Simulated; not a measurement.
**NiO: single-point calculation**

System: NiO (8 atoms in the cell).
Method: DFT PBE, scalar-relativistic, plane waves, PAW, spin-polarised.

The structure was built on a prototype by a generator; it need not be a known phase. It belongs to a series of runs on one base structure; here: ferromagnetic, doubled cell. Figures and captions count atoms from 1; the log counts them from 0 in places.

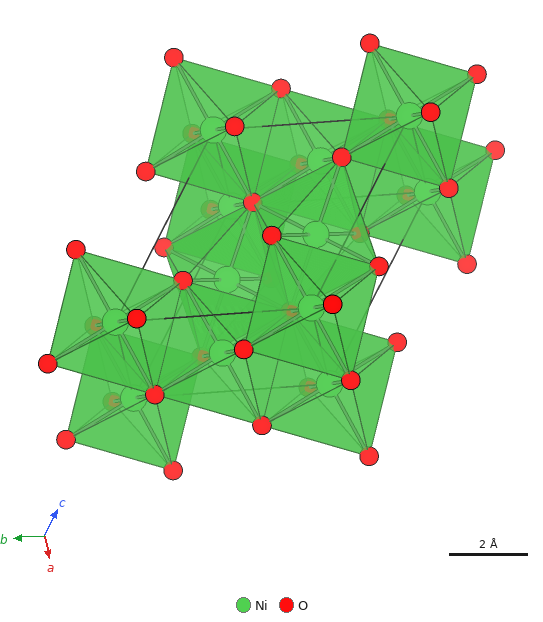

Figure 1. The structure (polyhedral view of the reduced cell, seen at an oblique angle; polyhedra are completed across the faces of the cell). An atom can appear more than once, as a periodic image.

Key numbers

- outcome: converged
- space group (tolerance 0.01 Å): P6₃/mmc (194)
- electrons treated: 96
- free energy: −25622.5176 eV
- Fermi energy: 13.438 eV
- gap on the k-point mesh: none (metallic)
- net moment of the cell: 7.96 μB
- integrated absolute moment: 8.03 μB
- pressure: 0.03 GPa
- largest force (length of the vector): under 0.001 eV/Å
- hardware: 2 threads of Arm Neoverse V1, 24 GiB of memory available, shared host
- wall time: 6.1 min (CPU time 12 min)
- peak memory: 2.1 GiB

Remarks

The electronic state found may not be the lowest one. Warnings of the run: another magnetic order may lie lower.

Input file
```yaml
crystal:
  lattice:
    - [2.9456712127, 0.0, 0.0]
    - [-1.4728356064, 2.5510261014, 5.0616318507]
    - [0.0, 0.0, 10.1232637013]
  atoms:
    - { symbol: Ni, position: [1.0, 1.0, 0.0], spin: 2.0 }
    - { symbol: Ni, position: [1.0, 1.0, 0.25], spin: 2.0 }
    - { symbol: O, position: [0.3333333333, 0.6666666667, 0.7916666667] }
    - { symbol: O, position: [0.6666666667, 0.3333333333, 0.2083333333] }
    - { symbol: Ni, position: [1.0, 1.0, 0.5], spin: 2.0 }
    - { symbol: Ni, position: [1.0, 1.0, 0.75], spin: 2.0 }
    - { symbol: O, position: [0.3333333333, 0.6666666667, 0.2916666667] }
    - { symbol: O, position: [0.6666666667, 0.3333333333, 0.7083333333] }
basis:
  ecutwfc: 420
  ecutrho_ratio: 4
kpoints:
  mp_grid: { grid: [14, 14, 14] }
hamiltonian:
  xc: pbe
scf:
  occupations: { method: gaussian, width: 0.05 }
output:
  forces: true
  stress: true
  eigenvalues: true
  populations: true
magnetization:
  spin_polarized: true
```

Launched with:
```bash
dft run input.yaml --threads 2 --pin off --max-ram 2662MiB --backend cpu --events-out ev --progress --plain --runs-dir out
```

Log
```
Engine: dft, aarch64-unknown-linux-gnu
Pseudopotentials: kind: paw
Pseudopotential: Ni, paw, valence charge 18, recommended cutoff 420 eV (normal), Ni.paw
Pseudopotential: O, paw, valence charge 6, recommended cutoff 420 eV (normal), O.paw
Functional definition: PBE
  parameter kappa = 0.804
  parameter beta = 0.06672455060314922
  exchange = pbe_x(kappa = kappa, mu = beta*pi^2/3)
  correlation = pbe_c(beta = beta)
Crystal: 8 atoms, lattice volume = 76.071 Å³
Basis set: ecut = 420 eV, 1457 PW (Γ), exchange–correlation on 40×80×144 points (8 copies of the dense FFT grid, shifted against one another)
Bands: 63, of which v1, the nominal top of the filled ones, is band 48 counted from 1 (47 counted from 0)
Symmetry: 16 space group operations
Space group: P63/mmc (ITA 194), of the structure as read, at distance tolerance 4.2e-5 Å
Magnetic group: BNS 194.263 (UNI 1493), of the structure as read, at distance tolerance 4.2e-5 Å
k-points: 428 of 2744
Non-local potential: Ni, projectors of the file, l = 0: 3, l = 1: 2, l = 2: 3, l = 3: 1
Non-local potential: O, projectors of the file, l = 0: 2, l = 1: 2, l = 2: 1
PAW form: soft (Blöchl's): semilocal exchange-correlation on the pseudo side does not see the compensation charge
PAW one-centre angular grid: Ni, 590 points (default); XC on 64 Gauss nodes
PAW one-centre angular grid: O, 110 points (default); XC on 64 Gauss nodes
Initial density: superposition of atomic densities (chi_scale 0.1, normalization cell, long waves kept (reshape's long-wave potential 0.00 eV rms))
Starting moments: Σ|m| = 8 μB on 4 of 8 sites
Initial wavefunctions: pseudopotential atomic-orbital guess
Functional: x = pbe(κ = 0.804, μ = 0.2195149727645171), c = pbe(β = 0.06672455060314922)
SCF iter   1: F=—  HF=-25620.030338 eV  |F-HF|=—  |Δ(HF+E_count)|=         —  Δρ=3.01e-1 (↑8.91e-2 ↓3.01e-1)  dr2=4.26e1  dr2_m=2.14e1  M=1.413 μB ∫|m|=1.423 μB  β_m=0.30  ethr=3.10e-3  ⟨swp⟩=5.3  Hψ=180453  notcnv=0  defer=82
Mixer restart at iter 1: flushing history
preconditioner: auto → Kerker (q_TF=auto, 2.836 Å⁻¹)  [metal: Δε(μ)=0.001 eV  Ē_g=11.721 eV  σ=0.050 eV  W_gap=0.02  n_scr=38 (ndim 8)  ℏωp=34.1 eV  f_vac=0.000  D(μ)=6.99/eV (n_scr^D=80)]
spin=Collinear: Kerker preconditioning applied to the charge; magnetization (m = ρ↑ − ρ↓) channel mixes plain (no charge-response kernel on spin).
SCF iter   2: F=—  HF=-25620.834511 eV  |F-HF|=—  |Δ(HF+E_count)|=   8.04e-1  Δρ=1.17e-1 (↑6.38e-2 ↓1.17e-1)  dr2=3.49e0  dr2_m=5.04e0  M=2.963 μB ∫|m|=2.966 μB  β_m=0.38  ethr=3.10e-3  ⟨swp⟩=3.1  Hψ=113083  notcnv=0  defer=8000
SCF iter   3: F=—  HF=-25621.865708 eV  |F-HF|=—  |Δ(HF+E_count)|=    1.03e0  Δρ=7.64e-2 (↑3.26e-2 ↓7.64e-2)  dr2=2.23e0  dr2_m=1.82e0  M=2.781 μB ∫|m|=2.786 μB  β_m=0.52  ethr=3.10e-3  ⟨swp⟩=2.2  Hψ=67518  notcnv=0  defer=7584
SCF iter   4: F=—  HF=-25622.097118 eV  |F-HF|=—  |Δ(HF+E_count)|=   2.31e-1  Δρ=2.56e-2 (↑1.52e-2 ↓2.56e-2)  dr2=1.45e-1  dr2_m=2.33e-1  M=3.551 μB ∫|m|=3.556 μB  β_m=0.76  ethr=2.32e-3  ⟨swp⟩=2.0  Hψ=73386  notcnv=0  defer=7670
SCF iter   5: F=—  HF=-25622.167195 eV  |F-HF|=—  |Δ(HF+E_count)|=         —  Δρ=1.73e-2 (↑1.71e-2 ↓1.73e-2)  dr2=3.28e-2  dr2_m=1.96e-1  M=4.292 μB ∫|m|=4.300 μB  β_m=0.76  ethr=1.52e-4  ⟨swp⟩=2.4  Hψ=85542  notcnv=0  defer=7525
Mixer restart at iter 5: flushing history
SCF iter   6: F=—  HF=-25622.345359 eV  |F-HF|=—  |Δ(HF+E_count)|=   1.78e-1  Δρ=4.82e-2 (↑4.00e-2 ↓4.82e-2)  dr2=8.45e-2  dr2_m=1.34e0  M=5.919 μB ∫|m|=5.929 μB  β_m=0.64  ethr=3.42e-5  ⟨swp⟩=2.1  Hψ=78910  notcnv=0  defer=7525  recentre
SCF iter   7: F=-25622.152989 eV  HF=-25622.199516 eV  |F-HF|=4.65e-2  |Δ(HF+E_count)|=   1.46e-1  Δρ=1.97e-2 (↑1.97e-2 ↓1.52e-2)  dr2=5.21e-2  dr2_m=2.02e-1  M=4.619 μB ∫|m|=4.627 μB  β_m=0.57  ethr=3.42e-5  ⟨swp⟩=2.0  Hψ=95463  notcnv=0  defer=7525
SCF iter   8: F=-25622.270640 eV  HF=-25622.300012 eV  |F-HF|=2.94e-2  |Δ(HF+E_count)|=   1.00e-1  Δρ=3.81e-2 (↑3.37e-2 ↓3.81e-2)  dr2=2.80e-2  dr2_m=8.89e-1  M=5.736 μB ∫|m|=5.746 μB  β_m=0.59  ethr=3.42e-5  ⟨swp⟩=2.1  Hψ=92268  notcnv=0  defer=7363  recentre
SCF iter   9: F=-25622.286456 eV  HF=-25622.341275 eV  |F-HF|=5.48e-2  |Δ(HF+E_count)|=   4.13e-2  Δρ=3.99e-2 (↑3.88e-2 ↓3.99e-2)  dr2=1.92e-2  dr2_m=1.07e0  M=5.882 μB ∫|m|=5.892 μB  β_m=0.29  ethr=2.91e-5  ⟨swp⟩=2.1  Hψ=94765  notcnv=0  defer=7362
SCF iter  10: F=-25622.330939 eV  HF=-25622.398261 eV  |F-HF|=6.73e-2  |Δ(HF+E_count)|=   5.70e-2  Δρ=4.29e-2 (↑4.18e-2 ↓4.29e-2)  dr2=2.02e-2  dr2_m=1.25e0  M=6.368 μB ∫|m|=6.381 μB  β_m=0.39  ethr=2.01e-5  ⟨swp⟩=2.0  Hψ=66078  notcnv=0  defer=7365
SCF iter  11: F=-25622.410571 eV  HF=-25622.476255 eV  |F-HF|=6.57e-2  |Δ(HF+E_count)|=   7.80e-2  Δρ=4.51e-2 (↑4.25e-2 ↓4.51e-2)  dr2=2.59e-2  dr2_m=1.33e0  M=7.149 μB ∫|m|=7.169 μB  β_m=0.66  ethr=2.01e-5  ⟨swp⟩=2.0  Hψ=83119  notcnv=0  defer=7365
SCF iter  12: F=-25622.480015 eV  HF=-25622.517328 eV  |F-HF|=3.73e-2  |Δ(HF+E_count)|=   4.11e-2  Δρ=3.62e-2 (↑3.20e-2 ↓3.62e-2)  dr2=2.52e-2  dr2_m=8.04e-1  M=7.726 μB ∫|m|=7.765 μB  β_m=0.13  ethr=2.01e-5  ⟨swp⟩=2.2  Hψ=94007  notcnv=0  defer=7198
SCF iter  13: F=-25622.500746 eV  HF=-25622.504274 eV  |F-HF|=3.53e-3  |Δ(HF+E_count)|=   1.31e-2  Δρ=2.31e-2 (↑2.13e-2 ↓2.31e-2)  dr2=9.12e-3  dr2_m=3.39e-1  M=7.842 μB ∫|m|=7.894 μB  β_m=0.93  ethr=2.01e-5  ⟨swp⟩=2.0  Hψ=88921  notcnv=0  defer=7186
SCF iter  14: F=-25622.505677 eV  HF=-25622.520188 eV  |F-HF|=1.45e-2  |Δ(HF+E_count)|=   1.59e-2  Δρ=5.18e-3 (↑3.32e-3 ↓5.18e-3)  dr2=1.28e-2  dr2_m=5.72e-3  M=7.932 μB ∫|m|=7.993 μB  β_m=0.97  ethr=9.50e-6  ⟨swp⟩=2.2  Hψ=99883  notcnv=0  defer=7186
SCF iter  15: F=-25622.508850 eV  HF=-25622.517479 eV  |F-HF|=8.63e-3  |Δ(HF+E_count)|=   2.71e-3  Δρ=3.65e-3 (↑2.67e-3 ↓3.65e-3)  dr2=7.78e-3  dr2_m=1.60e-3  M=7.931 μB ∫|m|=7.991 μB  β_m=0.98  ethr=9.50e-6  ⟨swp⟩=1.0  Hψ=58003  notcnv=0  defer=7183
SCF iter  16: F=-25622.506897 eV  HF=-25622.518551 eV  |F-HF|=1.17e-2  |Δ(HF+E_count)|=   1.07e-3  Δρ=3.84e-3 (↑3.04e-3 ↓3.84e-3)  dr2=1.13e-2  dr2_m=1.78e-3  M=7.928 μB ∫|m|=7.988 μB  β_m=0.27  ethr=8.10e-6  ⟨swp⟩=1.0  Hψ=53928  notcnv=0  defer=7183
SCF iter  17: F=-25622.516636 eV  HF=-25622.519258 eV  |F-HF|=2.62e-3  |Δ(HF+E_count)|=   7.07e-4  Δρ=4.23e-3 (↑4.23e-3 ↓4.20e-3)  dr2=2.13e-3  dr2_m=1.10e-2  M=7.962 μB ∫|m|=8.032 μB  β_m=1.00  ethr=8.10e-6  ⟨swp⟩=2.7  Hψ=90862  notcnv=0  defer=7183
SCF iter  18: F=-25622.516554 eV  HF=-25622.517708 eV  |F-HF|=1.15e-3  |Δ(HF+E_count)|=   1.55e-3  Δρ=5.52e-3 (↑4.92e-3 ↓5.52e-3)  dr2=1.64e-3  dr2_m=1.86e-2  M=7.952 μB ∫|m|=8.015 μB  β_m=1.00  ethr=2.22e-6  ⟨swp⟩=2.0  Hψ=83635  notcnv=0  defer=7196
SCF iter  19: F=-25622.517598 eV  HF=-25622.517647 eV  |F-HF|=4.87e-5  |Δ(HF+E_count)|=   6.19e-5  Δρ=7.02e-4 (↑7.02e-4 ↓6.92e-4)  dr2=4.73e-5  dr2_m=3.25e-4  M=7.963 μB ∫|m|=8.030 μB  β_m=0.96  ethr=1.71e-6  ⟨swp⟩=2.0  Hψ=83217  notcnv=0  defer=7170
SCF iter  20: F=-25622.517621 eV  HF=-25622.517630 eV  |F-HF|=8.86e-6  |Δ(HF+E_count)|=   1.63e-5  Δρ=2.21e-4 (↑9.45e-5 ↓2.21e-4)  dr2=1.13e-5  dr2_m=1.62e-5  M=7.964 μB ∫|m|=8.032 μB  β_m=0.91  ethr=4.93e-8  ⟨swp⟩=2.0  Hψ=88338  notcnv=0  defer=7165
SCF iter  21: F=-25622.517628 eV  HF=-25622.517629 eV  |F-HF|=1.01e-7  |Δ(HF+E_count)|=   1.64e-6  Δρ=2.20e-5 (↑2.20e-5 ↓1.31e-5)  dr2=1.84e-7  dr2_m=1.07e-7  M=7.964 μB ∫|m|=8.032 μB  β_m=0.88  ethr=1.18e-8  ⟨swp⟩=2.0  Hψ=74712  notcnv=0  defer=7165
SCF iter  22: F=-25622.517629 eV  HF=-25622.517629 eV  |F-HF|=1.06e-8  |Δ(HF+E_count)|=   2.78e-8  Δρ=7.81e-6 (↑3.66e-6 ↓7.81e-6)  dr2=5.55e-8  dr2_m=4.28e-9  M=7.964 μB ∫|m|=8.032 μB  β_m=0.94  ethr=1.91e-10  ⟨swp⟩=2.0  Hψ=91136  notcnv=0  defer=7165
SCF iter  23: F=-25622.517629 eV  HF=-25622.517629 eV  |F-HF|=1.01e-8  |Δ(HF+E_count)|=   1.68e-8  Δρ=3.55e-6 (↑1.05e-6 ↓3.55e-6)  dr2=1.26e-8  dr2_m=1.84e-9  M=7.964 μB ∫|m|=8.032 μB  ethr=5.78e-11  ⟨swp⟩=8.4  Hψ=249725  notcnv=0
SCF 1 converged in 23 iterations: F = -25622.517629 eV  dr2 = 1.26e-8
  greatest PAW one-centre occupation: 1.002 electrons in one spin orbital (limit 2), on the Ni atom at site 4 (counted from 0), in its partial waves of l = 1
```

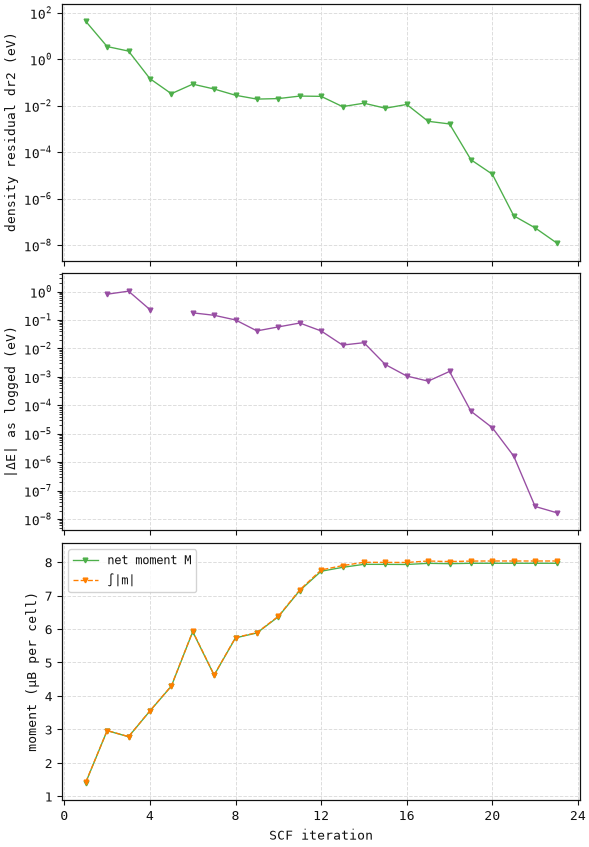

Figure 2. Convergence of the self-consistent field: density residual dr2, size of the energy change and magnetic moment against the SCF iteration. The residual comes down, with one marked jump up, by a factor of about 2.5, at step 6. The net moment goes from 1.4 to 8.0 μB per cell.

```
at 8 of the mixer's solves, the last at iteration 15, it left a direction of its history that read negative out of its fit and stepped the other way along it
WARN: an SCF from antiferromagnetic starting moments (-2.00, 2.00, 0.00, 0.00, -2.00, 2.00, 0.00, 0.00 Bohr magnetons, atom by atom) was not made, by what the run has read of turns of its moments that order reads lower: the deck asks for what bars it, or types moments that do (magnetization.spin_polarized, in the input reference, names some of the keys), or the run goes by scf.lower_state_search: light, the default, which as a rule tries one only behind a close that has lost an order of both signs, or on which an open d or half-filled 4f shell of a PAW file has lost a moment that was set nearer to Hund's than to what is left; or, under a Hubbard U, one that names an f shell that the input leaves bare beside given moments, or a larger moment for a shell of low spin that is given one. standard, with a start from the atoms, tries one behind each close (in a relaxation, ahead of its steps or at their end). To set out from that order, type those moments (crystal.atoms[].spin; where shells were raised to Hund's moment, beside crystal.symmetry.detect: false) under scf.lower_state_search: light. The bands of the close that named these starting moments, or of the one ahead of a search that led to it (under cold or Methfessel-Paxton smearing those of the Gaussian ahead of it) read a cost of -2436.61 meV for the turn to them, carried on from a small turn (-2436.61 by the pairs of d shells alone)
SCF converged after 23 iterations
Magnetization: 7.9641 μB (51.9821 up, 44.0179 down)
Absolute magnetization: 8.0304 μB (∫|ρ↑−ρ↓|, with the PAW one-centre terms)
Spin contamination: 0.0108 ħ² per cell (⟨S²⟩ above its minimum at these occupations)
Per-site moments (μB) at R_I (Å): [(1.5655957968372576, 0.8744205716197277), (1.5655957968372578, 0.8744205716197279), (0.38037351068710396, 0.8744205716197277), (0.3803735106871041, 0.8744205716197279), (1.5655957968372576, 0.8744205716197277), (1.5655957968372571, 0.8744205716197281), (0.380373510687104, 0.8744205716197279), (0.380373510687104, 0.8744205716197277)]
Free energy (F): -25622.517629 eV
Harris-Foulkes:  -25622.517629 eV  (|F-HF|=1.01e-8)
Internal energy: -25622.515740 eV  (E = F + TS)
E sigma→0 (E₀):  -25622.516685 eV
Entropy (-TS):   -0.001888 eV (-0.236 meV/atom)
Fermi energy:    13.437634 eV
--- Per-component energies (eV) ---
  E_band       = -1396.494682
  E_kinetic    = 1801.557246
  E_local      = -16485.283798  (includes V_loc(G=0)·N_el)
  E_nonlocal   = 2766.930166
  E_hartree    = 6791.647934
  E_xc         = -622.786201
  E_vxc        = -798.749357  (∫ρ·V_xc dr)
  E_paw        = -7165.170569  (= ΣΔE_a)
  E_vpaw       = -2264.244120  (= ΣTr[D̂ρ^β])
  E_aug_tail   = 0.010900  (compensation charges beyond the density's cutoff)
  E_ewald      = -12709.421418
  E_smearing   = -0.001888  (= −TS)
  E_closure    = 0.000000  (closes the sum)
  Σ components = -25622.517629   (vs F -25622.517629, Δ=0.00e0)
--- Forces (eV/Å), atoms counted from 1 ---
  atom   1  Ni     0.00000000     0.00000000     0.00000000
  atom   2  Ni     0.00000000     0.00000000     0.00000000
  atom   3  O     -0.00000000     0.00037081     0.00000000
  atom   4  O      0.00000000    -0.00037081    -0.00000000
  atom   5  Ni     0.00000000     0.00000000     0.00000000
  atom   6  Ni     0.00000000     0.00000000     0.00000000
  atom   7  O     -0.00000000     0.00037081     0.00000000
  atom   8  O      0.00000000    -0.00037081    -0.00000000
  max |Σ_I F_I| component: 8.67e-19 eV/Å
--- Stress (GPa, compression-positive) ---
        0.016678      -0.000000       0.000000
       -0.000000       0.020153      -0.000000
        0.000000      -0.000000       0.054172
  P = ⅓ Tr σ = 0.0303 GPa (0.303 kbar)
--- Band table (eV; the first three rows and the last of 856) ---
  k-point 0 ↑: bands = ["-91.1345", "-91.1283", "-91.1283", "-91.1258", "-51.6524", "-51.6028", "-51.6028", "-51.5589", "-51.4802", "-51.4802", "-51.4634", "-51.4634", "-51.4618", "-51.4618", "-51.4533", "-51.4533", "-6.4949", "-5.3484", "-5.1851", "-5.1851", "5.5572", "6.2602", "6.2602", "7.8597", "7.8597", "8.0414", "8.0414", "8.3446", "8.3446", "9.7446", "10.3201", "10.3201", "10.4224", "10.6042", "10.6042", "10.7188", "10.7189", "10.7535", "10.7535", "11.3324", "11.3324", "11.5139", "11.5139", "11.7268", "11.7268", "12.3616", "12.3616", "12.4267", "12.4507", "12.4507", "13.4852", "13.4852", "14.7151", "19.2840", "19.4406", "19.4406", "22.5124", "23.3300", "23.3300", "25.9889", "25.9889", "28.3150", "28.3151"]
  k-point 1 ↑: bands = ["-91.1345", "-91.1288", "-91.1279", "-91.1258", "-51.6521", "-51.6080", "-51.5976", "-51.5591", "-51.4805", "-51.4794", "-51.4638", "-51.4628", "-51.4621", "-51.4619", "-51.4536", "-51.4534", "-6.4792", "-5.3490", "-5.2016", "-5.1904", "5.5897", "6.2086", "6.3449", "7.8595", "7.8655", "8.0347", "8.0829", "8.2664", "8.4361", "9.7160", "10.0223", "10.2636", "10.5166", "10.5351", "10.5784", "10.6632", "10.6857", "10.9185", "10.9570", "11.3268", "11.3328", "11.4865", "11.5079", "11.6891", "11.7449", "12.2471", "12.3280", "12.4161", "12.4968", "12.5441", "13.4354", "13.4713", "14.8327", "19.3323", "19.3499", "19.5840", "22.5129", "23.2829", "23.4243", "25.9172", "26.0334", "28.1412", "28.3504"]
  k-point 2 ↑: bands = ["-91.1343", "-91.1294", "-91.1274", "-91.1258", "-51.6511", "-51.6132", "-51.5926", "-51.5599", "-51.4802", "-51.4780", "-51.4641", "-51.4629", "-51.4621", "-51.4620", "-51.4545", "-51.4537", "-6.4327", "-5.3505", "-5.2503", "-5.2054", "5.6845", "6.2089", "6.4430", "7.8598", "7.8820", "8.0584", "8.1568", "8.2027", "8.5391", "9.5913", "9.6473", "10.0974", "10.3416", "10.4623", "10.5331", "10.7041", "10.9480", "11.0594", "11.1860", "11.3106", "11.3346", "11.4085", "11.4910", "11.6320", "11.7510", "12.1663", "12.1996", "12.3850", "12.5955", "12.6353", "13.2920", "13.4316", "15.1589", "19.2501", "19.5322", "19.7495", "22.5210", "23.2999", "23.5680", "25.7344", "26.1355", "27.6971", "28.4510"]
  k-point 427 ↓: bands = ["-89.1170", "-89.1129", "-89.1118", "-89.1077", "-49.6474", "-49.6026", "-49.5912", "-49.5462", "-49.5380", "-49.5335", "-49.5323", "-49.5283", "-49.5278", "-49.5239", "-49.5228", "-49.5185", "-4.6634", "-4.5495", "-4.5211", "-4.4111", "6.9827", "7.1762", "7.2386", "7.9016", "8.3403", "8.4884", "8.7077", "8.7942", "8.9759", "9.0906", "9.1094", "9.2697", "11.5450", "11.8817", "11.9445", "12.2710", "12.4526", "12.5137", "12.5560", "12.6181", "12.6838", "12.7943", "12.8190", "13.0735", "13.7574", "13.8298", "13.8903", "14.3864", "14.5250", "15.1246", "15.2762", "15.3970", "20.8613", "20.8617", "21.0220", "22.1359", "23.4799", "23.6368", "23.7540", "24.5642", "24.7834", "25.0183", "25.1362"]
--- Löwdin populations: 8 sites ---
  site symbol       q [e]    m [muB]
     0     Ni     16.9315     1.5264
     1     Ni     16.9315     1.5264
     2      O      6.9501     0.4688
     3      O      6.9501     0.4688
     4     Ni     16.9315     1.5264
     5     Ni     16.9315     1.5264
     6      O      6.9501     0.4688
     7      O      6.9501     0.4688
  spilling = 0.004933 (of n_electrons = 96.000000)
```

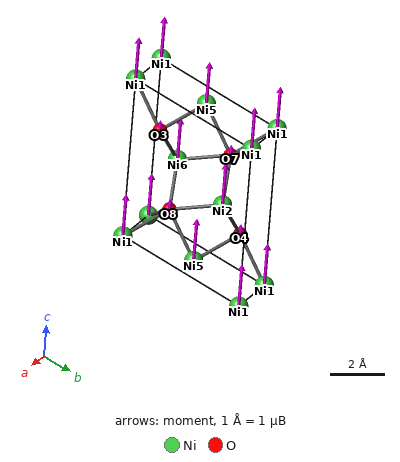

Figure 3. Magnetic moments of the sites as pink arrows (ball-and-stick view of the reduced cell, seen slightly off an axis; atoms are numbered from 1 in the order of the input); small moments hardly show. The run is collinear, so the axis drawn is arbitrary. Site moments: all 4 Ni atoms (1.57 μB); all 4 O atoms (0.38 μB). They are counted near the atoms and needn't add up to the moment of the cell.
